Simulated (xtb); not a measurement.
CH3AgF3P: frequency calculation

System: CH3AgF3P (Ag(PF3)Me), SMILES [CH3][Ag]<-[P](F)(F)F.
Method: GFN1-xTB (xtb 6.7.1).

The geometry was optimised with GFN1-xTB.

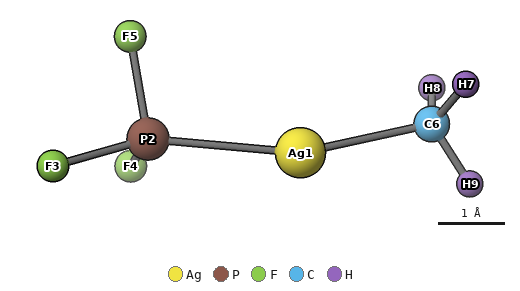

Figure 1. The structure as given in the input (ball-and-stick view, seen at a tilt; atoms are numbered from 1 in the order of the input). Sticks mark near contacts.

**Input (coord)**
```
$coord
     -0.556807802621      1.167926334064     -0.482541565923  ag
     -0.360087313047      0.577481406424      3.903191515892  p
     -1.019393860668      1.812757579570      6.600964531408  f
      2.495099888650     -0.123361321416      4.489271176183  f
     -1.582607834852     -2.113545286826      4.403968938918  f
      0.156374836813     -0.145565603380     -4.215449860725  c
     -1.595571356067     -0.469181202222     -5.239095605174  h
      1.197821801355     -1.917391715090     -4.171646009156  h
      1.265171640437      1.210898706138     -5.288644224161  h
$end
```

**File .CHRG**
```
0
```

**File .UHF**
```
0
```

**File input.inp**
```
$hess
   sccacc=10
$end
```

Command:
```bash
xtb coord --gfn1 --input input.inp --hess | tee out.txt
```

**Output**
```
* xtb version 6.7.1
   ID    Z sym.   atoms
    1   47 ag     1
    2   15 p      2
    3    9 f      3-5
    4    6 c      6
    5    1 h      7-9

           -------------------------------------------------
          |                Calculation Setup                |
           -------------------------------------------------

          program call               : xtb coord --gfn1 --input input.inp --hess
          coordinate file            : coord
          omp threads                :                     1

########################################################################
[WARNING] Please study the warnings concerning your input carefully
-1- prog_main_parseArguments: The use of '--gfn1' is discouraged, please use '--gfn 1' next time
########################################################################

           -------------------------------------------------
          |                 G F N 1 - x T B                 |
           -------------------------------------------------

      * Hamiltonian:
        H0-scaling (s, p, d)           1.850000    2.250000    2.000000
        zeta-weighting                 0.000000
      * Dispersion:
        s8                             2.400000
        a1                             0.630000
        a2                             5.000000
        s9                             0.000000
      * Repulsion:
        kExp                           1.500000
        rExp                           1.000000
      * Coulomb:
        alpha                          2.000000
        third order                    atomic
        anisotropic                    false
      * Halogen bond correction:
        rad-scale                      1.300000
        damping                        0.440000

          ...................................................
          :                      SETUP                      :
          :.................................................:
          :  # basis functions                  42          :
          :  # atomic orbitals                  40          :
          :  # shells                           20          :
          :  # electrons                        44          :
          :  # halogen bonds                     0          :
          :  max. iterations                   250          :
          :  Hamiltonian                  GFN1-xTB          :
          :  restarted?                      false          :
          :  GBSA solvation                  false          :
          :  PC potential                    false          :
          :  electronic temp.          300.0000000     K    :
          :  accuracy                    1.0000000          :
          :  -> integral cutoff          0.2500000E+02      :
          :  -> integral neglect         0.1000000E-07      :
          :  -> SCF convergence          0.1000000E-05 Eh   :
          :  -> wf. convergence          0.2000000E-04 e    :
          :  Broyden damping             0.4000000          :
          :  net charge                          0          :
          :  unpaired electrons                  0          :
          ...................................................

 iter      E             dE          RMSdq      gap      omega  full diag
   1    -25.7876378 -0.257876E+02  0.940E+00    4.17       0.0  T
   2    -25.8186767 -0.310390E-01  0.536E+00    3.14       1.0  T
   3    -25.8191546 -0.477928E-03  0.443E-01    2.34       1.0  T
   4    -25.8203657 -0.121107E-02  0.177E-01    2.78       1.0  T
   5    -25.8199674  0.398298E-03  0.168E-01    2.63       1.0  T
   6    -25.8209328 -0.965433E-03  0.389E-02    2.70       1.0  T
   7    -25.8209528 -0.199496E-04  0.396E-03    2.71       8.4  T
   8    -25.8209528  0.137922E-07  0.199E-03    2.71      16.7  T
   9    -25.8209528 -0.449140E-07  0.709E-04    2.71      47.0  T
  10    -25.8209528 -0.489502E-08  0.148E-05    2.71    2254.6  T
  11    -25.8209528 -0.440536E-12  0.616E-06    2.71    5415.1  T

   *** convergence criteria satisfied after 11 iterations ***

         #    Occupation            Energy/Eh            Energy/eV
      -------------------------------------------------------------
         1        2.0000           -0.9482802             -25.8040
       ...           ...                  ...                  ...
        16        2.0000           -0.4965635             -13.5122
        17        2.0000           -0.4744818             -12.9113
        18        2.0000           -0.4618108             -12.5665
        19        2.0000           -0.4616367             -12.5618
        20        2.0000           -0.4575821             -12.4514
        21        2.0000           -0.4513884             -12.2829
        22        2.0000           -0.3822200             -10.4007 (HOMO)
        23                         -0.2825309              -7.6881 (LUMO)
        24                         -0.2792356              -7.5984
        25                         -0.2419981              -6.5851
        26                         -0.1619913              -4.4080
        27                         -0.1113879              -3.0310
       ...                                ...                  ...
        40                          0.7358570              20.0237
      -------------------------------------------------------------
                  HL-Gap            0.0996891 Eh            2.7127 eV
             Fermi-level           -0.3323754 Eh           -9.0444 eV

 SCC (total)                   0 d,  0 h,  0 min,  0.028 sec
 SCC setup                      ...        0 min,  0.000 sec (  0.600%)
 Dispersion                     ...        0 min,  0.000 sec (  0.223%)
 classical contributions        ...        0 min,  0.000 sec (  0.101%)
 integral evaluation            ...        0 min,  0.006 sec ( 22.945%)
 iterations                     ...        0 min,  0.009 sec ( 31.568%)
 molecular gradient             ...        0 min,  0.012 sec ( 43.035%)
 printout                       ...        0 min,  0.000 sec (  1.428%)

         :::::::::::::::::::::::::::::::::::::::::::::::::::::
         ::                     SUMMARY                     ::
         :::::::::::::::::::::::::::::::::::::::::::::::::::::
         :: total energy             -25.741258188320 Eh    ::
         :: gradient norm              0.000051083334 Eh/a0 ::
         :: HOMO-LUMO gap              2.712679399380 eV    ::
         ::.................................................::
         :: SCC energy               -25.820952834337 Eh    ::
         :: -> electrostatic           0.046839542372 Eh    ::
         :: repulsion energy           0.082525625227 Eh    ::
         :: dispersion energy         -0.002830979210 Eh    ::
         :: halogen bond corr.         0.000000000000 Eh    ::
         :: add. restraining           0.000000000000 Eh    ::
         :: total charge               0.000000000000 e     ::
         :::::::::::::::::::::::::::::::::::::::::::::::::::::

           -------------------------------------------------
          |                Numerical Hessian                |
           -------------------------------------------------
step length          :   0.00500
SCC accuracy         :  10.00000
Hessian scale factor :   1.00000
frozen atoms in %    :   0.00000    0
RMS gradient         :   0.00005
estimated CPU  time      0.02 min

writing file <hessian>.

 projected vibrational frequencies (cm⁻¹)
eigval :       -0.00    -0.00    -0.00     0.00     0.00     0.00
eigval :      -22.45    18.10    33.28    70.81    85.78   183.67
eigval :      278.63   281.81   401.27   455.67   610.46   613.24
eigval :      729.78   759.56   775.08  1236.48  1466.16  1470.75
eigval :     3033.81  3078.17  3081.39
           -------------------------------------------------
          |                Property Printout                |
           -------------------------------------------------

    * Orbital Energies and Occupations

         #    Occupation            Energy/Eh            Energy/eV
      -------------------------------------------------------------
         1        2.0000           -0.9482802             -25.8040
       ...           ...                  ...                  ...
        10        2.0000           -0.5968350             -16.2407
        11        2.0000           -0.5960898             -16.2204
        12        2.0000           -0.5938566             -16.1597
        13        2.0000           -0.5936096             -16.1529
        14        2.0000           -0.5553673             -15.1123
        15        2.0000           -0.4967742             -13.5179
        16        2.0000           -0.4965635             -13.5122
        17        2.0000           -0.4744818             -12.9113
        18        2.0000           -0.4618108             -12.5665
        19        2.0000           -0.4616367             -12.5618
        20        2.0000           -0.4575821             -12.4514
        21        2.0000           -0.4513884             -12.2829
        22        2.0000           -0.3822200             -10.4007 (HOMO)
        23                         -0.2825309              -7.6881 (LUMO)
        24                         -0.2792356              -7.5984
        25                         -0.2419981              -6.5851
        26                         -0.1619913              -4.4080
        27                         -0.1113879              -3.0310
        28                         -0.0766717              -2.0863
        29                         -0.0371640              -1.0113
        30                         -0.0310504              -0.8449
        31                         -0.0001470              -0.0040
        32                          0.0880308               2.3954
        33                          0.1086439               2.9564
       ...                                ...                  ...
        40                          0.7358570              20.0237
      -------------------------------------------------------------
                  HL-Gap            0.0996891 Eh            2.7127 eV
             Fermi-level           -0.3323754 Eh           -9.0444 eV

  Mulliken/CM5 charges         n(s)   n(p)   n(d)
     1ag    0.25570  0.40247   0.737  0.333  9.675
     2p     0.40687  0.26013   1.782  1.870  0.941
     3f    -0.15388 -0.13905   1.777  5.377  0.000
     4f    -0.15047 -0.13729   1.773  5.377  0.000
     5f    -0.15047 -0.13729   1.773  5.377  0.000
     6c    -0.30466 -0.49149   1.069  3.236  0.000
     7h     0.03155  0.08009   0.968  0.000  0.000
     8h     0.03409  0.08261   0.966  0.000  0.000
     9h     0.03128  0.07983   0.969  0.000  0.000

Wiberg/Mayer (AO) data.
largest (>0.10) Wiberg bond orders for each atom

 ---------------------------------------------------------------------------
     #   Z sym  total        # sym  WBO       # sym  WBO       # sym  WBO
 ---------------------------------------------------------------------------
     1  47 ag   1.613 --     6 c    0.968     2 p    0.449
     2  15 p    4.237 --     4 f    1.264     5 f    1.264     3 f    1.233
                             1 ag   0.449
     3   9 f    1.367 --     2 p    1.233
     4   9 f    1.384 --     2 p    1.264
     5   9 f    1.384 --     2 p    1.264
     6   6 c    3.919 --     9 h    0.977     7 h    0.976     8 h    0.972
                             1 ag   0.968
     7   1 h    1.002 --     6 c    0.976
     8   1 h    1.003 --     6 c    0.972
     9   1 h    1.002 --     6 c    0.977
 ---------------------------------------------------------------------------

Topologies differ in total number of bonds
Writing topology from bond orders to xtbtopo.mol

 dipole moment from electron density (au)
     X       Y       Z
  -0.4218   0.8480   0.4441  total (Debye):    2.659

           -------------------------------------------------
          |               Frequency Printout                |
           -------------------------------------------------
 projected vibrational frequencies (cm⁻¹)
eigval :       -0.00    -0.00    -0.00     0.00     0.00     0.00
Molecule has no symmetry elements
It seems to be the C1 point group
eigval :      -22.45    18.10    33.28    70.81    85.78   183.67
eigval :      278.63   281.81   401.27   455.67   610.46   613.24
eigval :      729.78   759.56   775.08  1236.48  1466.16  1470.75
eigval :     3033.81  3078.17  3081.39
 reduced masses (amu)
   1: 36.93   2: 60.36   3: 50.56   4: 51.37   5: 39.01   6: 50.28   7:  7.63   8: 15.04
   9: 24.12  10: 31.83  11: 37.07  12: 49.81  13: 20.19  14: 20.57  15: 22.05  16: 25.82
  17:  2.96  18:  3.00  19: 24.41  20: 24.17  21: 24.02  22:  2.81  23:  1.67  24:  1.67
  25:  1.28  26:  2.00  27:  2.00
 IR intensities (km·mol⁻¹)
   1:  0.26   2:  0.34   3:  0.04   4:  1.48   5:  0.12   6:  0.61   7:  1.91   8:  6.43
   9:  8.36  10:  0.05  11:  1.84  12:  1.59  13: 10.19  14:  8.30  15: 98.40  16: 32.75
  17:219.33  18:218.85  19:439.45  20:289.09  21:446.13  22:  2.87  23:  0.93  24:  2.03
  25: 12.59  26: 14.98  27: 18.01
 Raman intensities (Ä⁴*amu⁻¹)
   1:  0.00   2:  0.00   3:  0.00   4:  0.00   5:  0.00   6:  0.00   7:  0.00   8:  0.00
   9:  0.00  10:  0.00  11:  0.00  12:  0.00  13:  0.00  14:  0.00  15:  0.00  16:  0.00
  17:  0.00  18:  0.00  19:  0.00  20:  0.00  21:  0.00  22:  0.00  23:  0.00  24:  0.00
  25:  0.00  26:  0.00  27:  0.00
 output can be read by thermo (or use thermo option).
 writing <g98.out> molden fake output.
 recommended (thermochemical) frequency scaling factor: 1.0
           -------------------------------------------------
          |             Thermodynamic Functions             |
           -------------------------------------------------

c1  symmetry found (for desy threshold:  0.10E+00) used in thermo

          ...................................................
          :                      SETUP                      :
          :.................................................:
          :  # frequencies                          20      :
          :  # imaginary freq.                       1      :
          :  linear?                             false      :
          :  only rotor calc.                    false      :
          :  symmetry                               c1      :
          :  rotational number                       1      :
          :  scaling factor                  1.0000000      :
          :  rotor cutoff                   50.0000000 cm⁻¹ :
          :  imag. cutoff                  -20.0000000 cm⁻¹ :
          :.................................................:

    mode    ω/cm⁻¹     T·S(HO)/kcal·mol⁻¹    T·S(FR)/kcal·mol⁻¹   T·S(vib)
   ------------------------------------------------------------------------
       1     18.10    -2.03714 (  1.69%)    -1.35697 ( 98.31%)    -1.36845
       2     33.28    -1.67672 ( 16.40%)    -1.17682 ( 83.60%)    -1.25882
       3     70.81    -1.23153 ( 80.09%)    -0.95329 ( 19.91%)    -1.17614
       4     85.78    -1.11925 ( 89.65%)    -0.89650 ( 10.35%)    -1.09620
       5    183.67    -0.68299 ( 99.45%)    -0.67104 (  0.55%)    -0.68293
       6    278.63    -0.45976 ( 99.90%)    -0.54760 (  0.10%)    -0.45985
       7    281.81    -0.45397 ( 99.90%)    -0.54424 (  0.10%)    -0.45406
   ------------------------------------------------------------------------

   temp. (K)  partition function   enthalpy   heat capacity  entropy
                                   cal/mol     cal/K/mol   cal/K/mol   J/K/mol
 298.15  VIB  0.405E+04             3755.049     18.441     25.193
         ROT  0.503E+06              888.752      2.981     29.072
         INT  0.204E+10             4643.802     21.422     54.265
         TR   0.296E+28             1481.254      4.968     41.923
         TOT                        6125.0557    26.3899    96.1882   402.4515

       T/K    H(0)-H(T)+PV         H(T)/Eh          T*S/Eh         G(T)/Eh
   ------------------------------------------------------------------------
    298.15    0.976090E-02    0.522804E-01    0.457021E-01    0.657828E-02
   ------------------------------------------------------------------------

         :::::::::::::::::::::::::::::::::::::::::::::::::::::
         ::                  THERMODYNAMIC                  ::
         :::::::::::::::::::::::::::::::::::::::::::::::::::::
         :: total free energy         -25.734679906164 Eh   ::
         ::.................................................::
         :: total energy              -25.741258188320 Eh   ::
         :: zero point energy           0.042519509353 Eh   ::
         :: G(RRHO) w/o ZPVE           -0.035941227197 Eh   ::
         :: G(RRHO) contrib.            0.006578282156 Eh   ::
         :::::::::::::::::::::::::::::::::::::::::::::::::::::
imag cut-off (cm-1) :    5.00
 found            1  significant imaginary frequency
 writing imag mode distorted coords to xtbhess.coord
 for further optimization.

           -------------------------------------------------
          | TOTAL ENERGY              -25.741258188320 Eh   |
          | TOTAL ENTHALPY            -25.688977781480 Eh   |
          | TOTAL FREE ENERGY         -25.734679906164 Eh   |
          | GRADIENT NORM               0.000051091449 Eh/α |
          | HOMO-LUMO GAP               2.712678344718 eV   |
           -------------------------------------------------

------------------------------------------------------------------------
------------------------------------------------------------------------
 total:
 *  cpu-time:     0 d,  0 h,  0 min,  0.913 sec
 * ratio c/w:     1.000 speedup
 SCF:
 *  cpu-time:     0 d,  0 h,  0 min,  0.028 sec
 * ratio c/w:     1.000 speedup
 analytical hessian:
 *  cpu-time:     0 d,  0 h,  0 min,  0.870 sec
 * ratio c/w:     1.000 speedup
```

**File vibspectrum**
```
$vibrational spectrum
#  mode     symmetry     wave number   IR intensity    selection rules
#                         cm**(-1)      (km*mol⁻¹)        IR
     1                      -0.00         0.00000          -
     2                      -0.00         0.00000          -
     3                      -0.00         0.00000          -
     4                       0.00         0.00000          -
     5                       0.00         0.00000          -
     6                       0.00         0.00000          -
     7        a            -22.45         1.91155         YES
     8        a             18.10         6.42627         YES
     9        a             33.28         8.35624         YES
    10        a             70.81         0.05343         YES
    11        a             85.78         1.83652         YES
    12        a            183.67         1.58645         YES
    13        a            278.63        10.19074         YES
    14        a            281.81         8.29732         YES
    15        a            401.27        98.39719         YES
    16        a            455.67        32.75484         YES
    17        a            610.46       219.32612         YES
    18        a            613.24       218.84960         YES
    19        a            729.78       439.44606         YES
    20        a            759.56       289.08920         YES
    21        a            775.08       446.13288         YES
    22        a           1236.48         2.87011         YES
    23        a           1466.16         0.93395         YES
    24        a           1470.75         2.03474         YES
    25        a           3033.81        12.58785         YES
    26        a           3078.17        14.98062         YES
    27        a           3081.39        18.01408         YES
$end
```

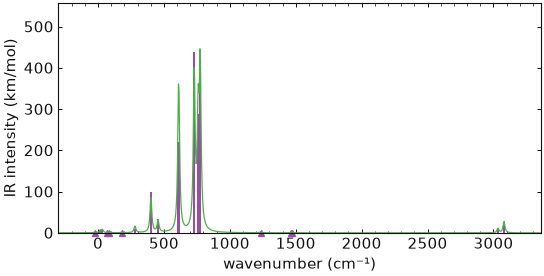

Figure 2. Harmonic infrared spectrum, unscaled: sticks (degenerate modes added up, dark ones marked on the axis) with a Lorentzian envelope of 16 cm⁻¹ full width, scaled to the tallest stick; imaginary modes are drawn at negative wavenumbers. 21 modes from 22i to 3081 cm⁻¹, 1 imaginary beyond 8i (22i cm⁻¹): not a clean minimum; so soft a mode can be a shallow saddle, an incomplete relaxation or noise of the force constants. The strongest line is at 775 cm⁻¹ (446 km/mol).

**Results in brief**

| quantity | value |
| --- | --- |
| outcome | converged |
| electrons treated | 44 |
| total energy | −25.741258 hartree |
| dispersion energy | −0.002831 hartree |
| basis functions | 42 |
| HOMO | −10.40 eV |
| LUMO | −7.69 eV |
| zero-point energy | 0.042520 hartree |
| dipole moment | 2.66 D |
| wavenumbers, lowest and highest | 22i and 3081 cm⁻¹ |
| hardware | 1 thread of Intel Xeon @ 2.50GHz (Skylake/Cascade Lake), 189 GiB of memory available, shared host |
| wall time | 0.96 s |
| peak memory | 0.07 GiB |

**Remarks**

Settings noted for this run: method = gfn1-xtb; task = frequencies; x = {"hess_scc_accuracy": 10}; geo = {"prev": "A"}. These settings are looser than, or depart from, a standard set-up, so the numbers are not reference values for this system.
